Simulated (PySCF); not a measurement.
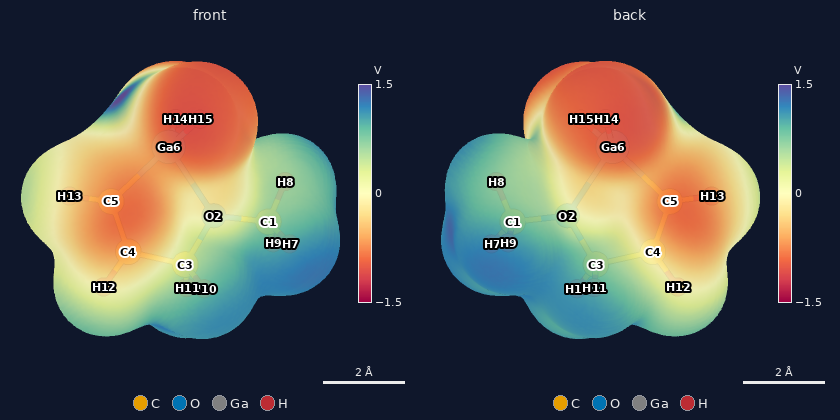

Figure 1: C4H9GaO. The molecular electrostatic potential painted on the density surface at 0.002 e/bohr³, seen from the front and from behind; the colour scale runs from red (negative) to blue (positive).

Geometry: GFN2-xTB, coordinate held.

These are results of PBE0/pcSseg-1, SCF density, gas phase, non-relativistic (PySCF), not measurements.

```
atom    x (Å)    y (Å)    z (Å)
   C   1.9786   0.2186   0.1485
   O   0.5723   0.1439   0.0591
   C   0.0695  -1.1163  -0.3599
   C  -1.4310  -1.0498  -0.3891
   C  -2.0881   0.0619  -0.0620
  Ga  -0.8792   1.5766   0.4549
   H   2.3623  -0.5081   0.8725
   H   2.2168   1.2284   0.4837
   H   2.4412   0.0385  -0.8279
   H   0.4038  -1.9001   0.3367
   H   0.4619  -1.3591  -1.3591
   H  -1.9048  -1.9782  -0.6949
   H  -3.1731   0.0167  -0.1098
   H  -0.4643   2.6997  -0.5453
   H  -0.5724   1.9275   1.9427
```

Q: Describe the electrostatic potential map.

A: The most negative region (about −1.1 V) lies over H14 and H15, the most positive (about +1.4 V) over C1 and Ga6.

Cost: the PBE0/pcSseg-1 NMR shielding run behind this (15 atoms in its input) took 27 s of wall time on one thread of Arm Neoverse V1, with a peak memory of 0.77 GiB. The host was shared with other jobs, which can slow a run.
